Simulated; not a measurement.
**Run report: ThGa2, geometry relaxation**

- system: ThGa2 (P6/mmm, 3 atoms in the cell)
- method: DFT r2SCAN, scalar-relativistic, plane waves, PAW, no spin polarisation

It belongs to a series of runs on one base structure; here: volume 22.247 Å³/atom.

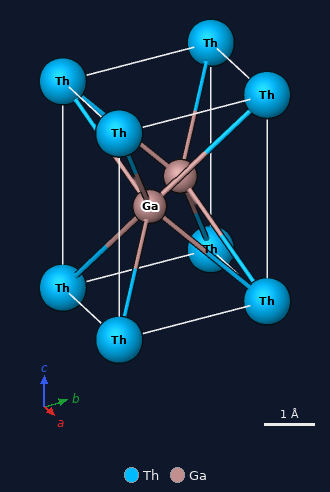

Fig. 1: The input geometry (ball-and-stick view of the cell of the calculation, seen slightly off an axis).

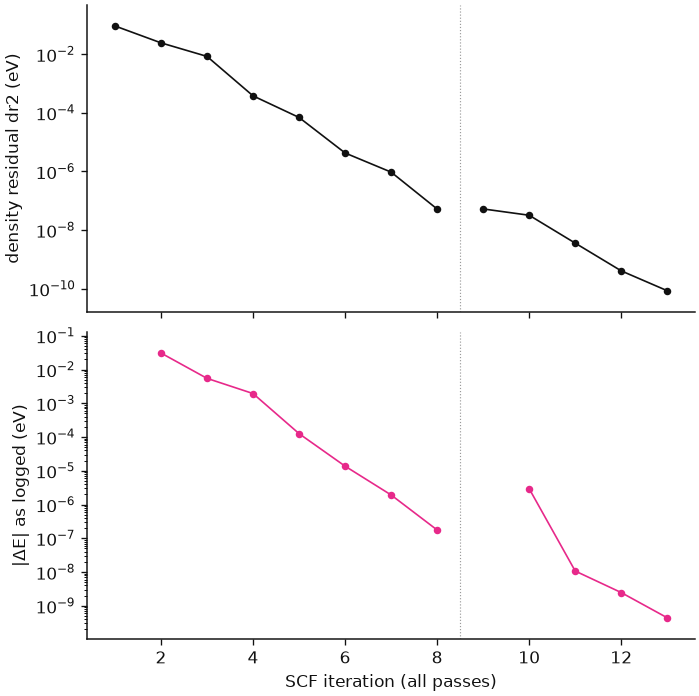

Fig. 2: Convergence of the self-consistent field: density residual dr2 and size of the energy change against the SCF iteration. The dotted lines part the SCF passes of the relaxation: geometry steps, rejected trials and re-solves on a re-selected basis. The passes take 8 and 5 iterations.

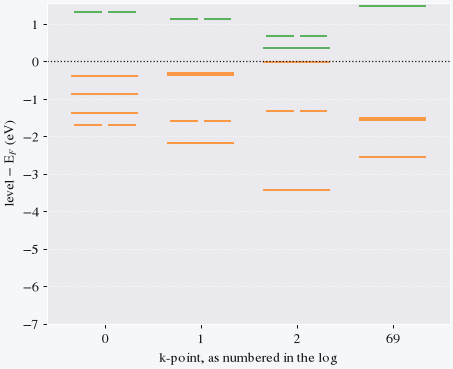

Fig. 3: Kohn–Sham levels near the Fermi level (dotted) at the few k-points that the log prints; levels within 0.02 eV of each other stand side by side. The system is metallic on the full mesh.

The input and output of the run follow.

Input:
```yaml
crystal:
  lattice:
    - [4.2389691713, 0.0, 0.0]
    - [-2.1194845856, 3.6710549882, 0.0]
    - [0.0, 0.0, 4.2888393104]
  atoms:
    - { symbol: Th, position: [0.0, 0.0, 0.0] }
    - { symbol: Ga, position: [0.3333333333, 0.6666666667, 0.5] }
    - { symbol: Ga, position: [0.6666666667, 0.3333333333, 0.5] }
basis:
  ecutwfc: 500
  ecutrho_ratio: 4
kpoints:
  mp_grid: { grid: [10, 10, 8] }
hamiltonian:
  xc: r2scan
scf:
  occupations: { method: gaussian, width: 0.05 }
output:
  forces: true
  stress: true
  eigenvalues: true
relax:
  f_tol: 0.01
  max_steps: 40
  cell: { stress_tol: 0.1, fix: [volume] }
```

Launched with:
```bash
dft run input.yaml --threads 4 --pin off --max-ram 8192MiB --backend cpu --events-out ev --progress --plain --runs-dir out
```

Output:
```
Engine: dft, aarch64-unknown-linux-gnu
Pseudopotentials: kind: paw
Pseudopotential: Th, paw, valence charge 12, recommended cutoff 500 eV (meta_gga), Th.paw
Pseudopotential: Ga, paw, valence charge 13, recommended cutoff 500 eV (meta_gga), Ga.paw
Functional definition: r2SCAN
  parameter k0 = 0.174
  parameter k1 = 0.065
  parameter a1 = 4.9479
  exchange = r2scan_x(k0 = k0, k1 = k1, a1 = a1)
  correlation = r2scan_c
Crystal: 3 atoms, lattice volume = 66.741 Å³
Basis set: ecut = 500 eV, 1677 PW (Γ), exchange–correlation on 128×128×128 points (64 copies of the dense FFT grid, shifted against one another)
Bands: 23, of which v1, the nominal top of the filled ones, is band 19 counted from 1 (18 counted from 0)
Symmetry: 24 space group operations
Space group: P6/mmm (ITA 191), of the structure as read, at distance tolerance 4.1e-5 Å
k-points: 70 of 800
Non-local potential: Th, projectors of the file, l = 0: 3, l = 1: 2, l = 2: 2, l = 3: 3
Non-local potential: Ga, projectors of the file, l = 0: 2, l = 1: 2, l = 2: 3, l = 3: 1
PAW form: soft (Blöchl's): semilocal exchange-correlation on the pseudo side does not see the compensation charge
PAW frozen core: Th, regenerated for the run's functional (the file was generated under x = pbe(κ = 0.804, μ = 0.2195149727645171), c = pbe(β = 0.06672455060314922))
PAW frozen core: Ga, regenerated for the run's functional (the file was generated under x = pbe(κ = 0.804, μ = 0.2195149727645171), c = pbe(β = 0.06672455060314922))
PAW one-centre angular grid: Th, 974 points (default); XC on 160 Gauss nodes
PAW one-centre angular grid: Ga, 590 points (default); XC on 160 Gauss nodes
Initial density: superposition of atomic densities (neutral atoms: chi_scale 0, normalization atom), corrected by the library's trained network
Initial wavefunctions: pseudopotential atomic-orbital guess
Functional: x = r2scan, c = r2scan; τ floored in thin density (d = 2e-4 eV/Å³)
SCF iter   1: F=—  HF=-20827.268618 eV  |F-HF|=—  |Δ(HF+E_count)|=         —  Δρ=9.71e-3  dr2=9.17e-2  dr2_τ=1.12e-2  ethr=1.77e-3  ⟨swp⟩=5.4  Hψ=6797  notcnv=0
preconditioner: auto → Kerker (q_TF=auto, 2.484 Å⁻¹)  [metal: Δε(μ)=0.023 eV  Ē_g=14.504 eV  σ=0.050 eV  W_gap=0.24  n_scr=20 (ndim 8)  ℏωp=27.3 eV  f_vac=0.000  D(μ)=1.34/eV (n_scr^D=8)]
SCF iter   2: F=—  HF=-20827.299447 eV  |F-HF|=—  |Δ(HF+E_count)|=   3.08e-2  Δρ=3.87e-3  dr2=2.43e-2  dr2_τ=6.88e-4  ethr=2.41e-4  ⟨swp⟩=2.8  Hψ=3800  notcnv=0
SCF iter   3: F=—  HF=-20827.293979 eV  |F-HF|=—  |Δ(HF+E_count)|=   5.47e-3  Δρ=2.50e-3  dr2=8.38e-3  dr2_τ=1.46e-4  ethr=6.41e-5  ⟨swp⟩=3.1  Hψ=3220  notcnv=0
SCF iter   4: F=—  HF=-20827.292037 eV  |F-HF|=—  |Δ(HF+E_count)|=   1.94e-3  Δρ=6.33e-4  dr2=3.78e-4  dr2_τ=9.48e-6  ethr=2.21e-5  ⟨swp⟩=2.2  Hψ=3164  notcnv=0
SCF iter   5: F=—  HF=-20827.292162 eV  |F-HF|=—  |Δ(HF+E_count)|=   1.26e-4  Δρ=2.40e-4  dr2=6.92e-5  dr2_τ=4.47e-7  ethr=9.96e-7  ⟨swp⟩=2.0  Hψ=2960  notcnv=0
SCF iter   6: F=—  HF=-20827.292176 eV  |F-HF|=—  |Δ(HF+E_count)|=   1.37e-5  Δρ=5.03e-5  dr2=4.25e-6  dr2_τ=1.34e-7  ethr=1.82e-7  ⟨swp⟩=2.0  Hψ=2875  notcnv=0
SCF iter   7: F=—  HF=-20827.292178 eV  |F-HF|=—  |Δ(HF+E_count)|=   1.92e-6  Δρ=2.44e-5  dr2=9.45e-7  dr2_τ=7.02e-9  ethr=1.12e-8  ⟨swp⟩=2.0  Hψ=2562  notcnv=0
SCF iter   8: F=-20827.292178 eV  HF=-20827.292178 eV  |F-HF|=1.07e-8  |Δ(HF+E_count)|=   1.76e-7  Δρ=7.55e-6  dr2=5.20e-8  dr2_τ=9.27e-10  ethr=2.63e-10  ⟨swp⟩=4.5  Hψ=8187  notcnv=0
the search or the solves at the SCF's close seem to have found levels that the self-consistency loop had missed (the run counts 1). By its estimate they hold under 1e-12 electrons; where the run keeps them, the occupations were computed again with them
SCF 1 converged in 8 iterations: F = -20827.292178 eV  dr2 = 5.20e-8
  greatest PAW one-centre occupation: 0.993 electrons in one spin orbital (limit 2), on the Ga atom at site 2 (counted from 0), in its partial waves of l = 2
relax step   1: F+E_penalty+E_count = -20827.29217825 eV  Δ(F+E_penalty+E_count) = +0.000e0 eV  max|allowed force component| = 1.727e-16 eV/Å  Δτ_max = 0.0000 Å  P = -0.275 GPa  Ω = 66.741 Å³  fix = [volume]  reactions: volume -0.275 GPa  (8 SCF iters, dr2 threshold 1.00e-7 eV, accepted)
Initial density: handed on by an earlier stage of this run
Initial wavefunctions: pseudopotential atomic-orbital guess (no wavefunctions were taken with the density)
iter 1 solved again at ethr=3.95e-8 eV; its pass at ethr=3.10e-3 eV (dr2=1.50e-5 eV) is discarded
SCF iter   1: F=—  HF=-20827.292175 eV  |F-HF|=—  |Δ(HF+E_count)|=         —  Δρ=7.46e-6  dr2=5.24e-8  dr2_τ=7.93e-10  ethr=3.95e-8  ⟨swp⟩=3.9  Hψ=11658  notcnv=0
preconditioner: auto → Kerker (q_TF=auto, 2.484 Å⁻¹)  [metal: Δε(μ)=0.032 eV  Ē_g=14.123 eV  σ=0.050 eV  W_gap=0.33  n_scr=20 (ndim 8)  ℏωp=27.3 eV  f_vac=0.000  D(μ)=1.27/eV (n_scr^D=8)]
SCF iter   2: F=—  HF=-20827.292178 eV  |F-HF|=—  |Δ(HF+E_count)|=   2.94e-6  Δρ=6.03e-6  dr2=3.19e-8  dr2_τ=3.90e-10  ethr=1.38e-10  ⟨swp⟩=2.1  Hψ=2946  notcnv=0
SCF iter   3: F=—  HF=-20827.292178 eV  |F-HF|=—  |Δ(HF+E_count)|=   1.07e-8  Δρ=2.52e-6  dr2=3.57e-9  dr2_τ=1.01e-10  ethr=8.41e-11  ⟨swp⟩=2.0  Hψ=2810  notcnv=0
SCF iter   4: F=—  HF=-20827.292178 eV  |F-HF|=—  |Δ(HF+E_count)|=   2.46e-9  Δρ=8.82e-7  dr2=4.04e-10  dr2_τ=3.00e-11  ethr=9.40e-12  ⟨swp⟩=2.0  Hψ=2872  notcnv=0
SCF iter   5: F=-20827.292178 eV  HF=-20827.292178 eV  |F-HF|=7.28e-12  |Δ(HF+E_count)|=  4.40e-10  Δρ=2.47e-7  dr2=8.48e-11  dr2_τ=7.09e-12  ethr=1.00e-12  ⟨swp⟩=5.4  Hψ=6766  notcnv=0
SCF 2 converged in 5 iterations: F = -20827.292178 eV  dr2 = 8.48e-11
relax step   2: F+E_penalty+E_count = -20827.29217827 eV  Δ(F+E_penalty+E_count) = -1.903e-8 eV  max|allowed force component| = 1.789e-16 eV/Å  Δτ_max = 0.0000 Å  P = -0.275 GPa  Ω = 66.741 Å³  fix = [volume]  reactions: volume -0.275 GPa  stress off target by 8.69e-2 GPa on what of the cell is left free  SCF on the basis re-selected at this cell (its energy is not comparable with the rows above)  (5 SCF iters)
basis re-selected at this cell: Δ(F+E_penalty+E_count) = -1.903e-8 eV, ΔP = +0.001 GPa vs the last step (what re-selecting the basis moved, of the pressure what is left beyond the Pulay correction that the steps carried, after the strain that the cell walked since its last selection, with what the two solves' SCF thresholds leave and, on support functions, any second-order correction that the steps lacked; it is no measure of the basis error at this ecutwfc). This SCF's stress stands 8.69e-2 GPa from its target on what of the cell is left free (relax.cell.stress_tol is 1.00e-1 GPa) and its largest allowed force component is 1.79e-16 eV/Å (relax.f_tol is 1.00e-2 eV/Å): within both
SCF converged after 5 iterations
Free energy (F): -20827.292178 eV
Harris-Foulkes:  -20827.292178 eV  (|F-HF|=7.28e-12)
Internal energy: -20827.290585 eV  (E = F + TS)
E sigma→0 (E₀):  -20827.291382 eV
Entropy (-TS):   -0.001593 eV (-0.531 meV/atom)
Fermi energy:    13.256278 eV
--- Per-component energies (eV) ---
  E_band       = -36.164055
  E_kinetic    = 455.005039
  E_local      = -4251.901536  (includes V_loc(G=0)·N_el)
  E_nonlocal   = 1002.722945
  E_hartree    = 1970.016651
  E_xc         = -499.577114
  E_vxc        = -317.585337  (∫ρ·V_xc dr)
  E_paw        = -16075.794945  (= ΣΔE_a)
  E_vpaw       = -880.930402  (= ΣTr[D̂ρ^β])
  E_aug_tail   = -0.000090  (compensation charges beyond the density's cutoff)
  E_vtau       = 16.491779  (kinetic-family band-sum trace: ∫τ·v_τ [+ j·A + Jᵃ·Aᵃ] dr)
  E_ewald      = -3426.603193
  E_core_change = -1.158340  (= ΣΔE_core)
  E_smearing   = -0.001593  (= −TS)
  E_closure    = -0.000000  (closes the sum)
  Σ components = -20827.292178   (vs F -20827.292178, Δ=0.00e0)
--- Forces (eV/Å), atoms counted from 1 ---
  atom   1  Th     0.00000000     0.00000000     0.00000000
  atom   2  Ga     0.00000000    -0.00000000    -0.00000000
  atom   3  Ga    -0.00000000     0.00000000     0.00000000
  max |Σ_I F_I| component: 1.85e-17 eV/Å
--- Stress (GPa, compression-positive) ---
       -0.318098       0.000000      -0.000000
        0.000000      -0.318098      -0.000000
       -0.000000      -0.000000      -0.187694
  P = ⅓ Tr σ = -0.2746 GPa (-2.746 kbar)
--- Band table (eV; the first three rows and the last of 70) ---
  k-point 0: bands = ["-27.8942", "-5.3978", "-5.1659", "-5.1659", "-2.2797", "-2.2136", "-2.2136", "-2.1641", "-2.1641", "-2.0068", "-2.0068", "-1.8930", "-1.8930", "-1.8323", "2.6615", "11.5642", "11.5642", "11.8752", "12.3933", "12.8576", "14.5693", "14.5693", "15.1517"]
  k-point 1: bands = ["-27.8928", "-5.4696", "-5.1606", "-5.1606", "-2.2739", "-2.2135", "-2.2135", "-2.1655", "-2.1655", "-2.0143", "-2.0143", "-1.8862", "-1.8862", "-1.8302", "2.8667", "11.0653", "11.6631", "11.6631", "12.8968", "12.9576", "14.3845", "14.3845", "15.0857"]
  k-point 2: bands = ["-27.8895", "-5.6343", "-5.1479", "-5.1479", "-2.2609", "-2.2132", "-2.2132", "-2.1688", "-2.1688", "-2.0300", "-2.0300", "-1.8723", "-1.8723", "-1.8250", "3.4067", "9.8171", "11.9403", "11.9403", "13.2503", "13.6173", "13.9285", "13.9285", "14.8655"]
  k-point 69: bands = ["-27.8639", "-5.6575", "-5.4966", "-5.4150", "-2.4621", "-2.2854", "-2.2536", "-2.2190", "-2.0091", "-1.9785", "-1.8705", "-1.8638", "-1.8421", "-1.6867", "5.4219", "6.1921", "10.7176", "11.6852", "11.7475", "14.7275", "14.9203", "15.0101", "15.2369"]
--- Relaxed structure (1 steps of the walk, 1 accepted, 1 SCFs on fresh bases) ---
  F+E_penalty+E_count = -20827.29217827 eV   max|allowed force component| = 1.789e-16 eV/Å   (the final SCF, on the basis selected at the relaxed cell)
  cell:  # Å, volume = 66.7407 Å³
    - [4.238969171297188, -2.886742276142286e-11, 0.0]
    - [-2.119484585623594, 3.6710549882168686, 0.0]
    - [0.0, 0.0, 4.2888393104]
  atoms:
    - { symbol: Th, position: [0.0, 0.0, 0.0] }
    - { symbol: Ga, position: [0.3333333333333333, 0.6666666666666665, 0.49999999999999994] }
    - { symbol: Ga, position: [0.6666666666666666, 0.33333333333333326, 0.49999999999999994] }
```

Trajectory as extended XYZ (Å, eV, eV/Å), 2 frames, from step=1 to step=2:
```
3
Lattice="4.2390 0.0000 0.0000 -2.1195 3.6711 0.0000 0.0000 0.0000 4.2888" Properties=species:S:1:pos:R:3:forces:R:3 step=1 energy=-20827.29218 pressure_GPa=-0.28
Th    0.0000    0.0000    0.0000    0.0000   0.0000   0.0000
Ga    0.0000    2.4474    2.1444    0.0000   0.0000   0.0000
Ga    2.1195    1.2237    2.1444    0.0000   0.0000   0.0000
3
Lattice="4.2390 0.0000 0.0000 -2.1195 3.6711 0.0000 0.0000 0.0000 4.2888" Properties=species:S:1:pos:R:3:forces:R:3 step=2 energy=-20827.29218 pressure_GPa=-0.27
Th    0.0000    0.0000    0.0000    0.0000   0.0000   0.0000
Ga    0.0000    2.4474    2.1444    0.0000   0.0000   0.0000
Ga    2.1195    1.2237    2.1444    0.0000   0.0000   0.0000
```

Key numbers:

- outcome: converged
- space group (tolerance 0.01 Å): P6/mmm (191)
- electrons treated: 38
- free energy: −20827.2922 eV
- Fermi energy: 13.256 eV
- gap on the k-point mesh: none (metallic)
- pressure: −0.27 GPa
- final volume: 66.74 Å³
- largest force (length of the vector) at the end: under 0.001 eV/Å
- final cell: a = 4.239 Å, b = 4.239 Å, c = 4.289 Å, α = 90.00°, β = 90.00°, γ = 120.00°
- hardware: 4 threads of Arm Neoverse V1, 24 GiB of memory available, shared host
- wall time: 9.8 s (CPU time 38 s)
- peak memory: 0.61 GiB

Notes:

Spin–orbit coupling is left out, which matters for Th.
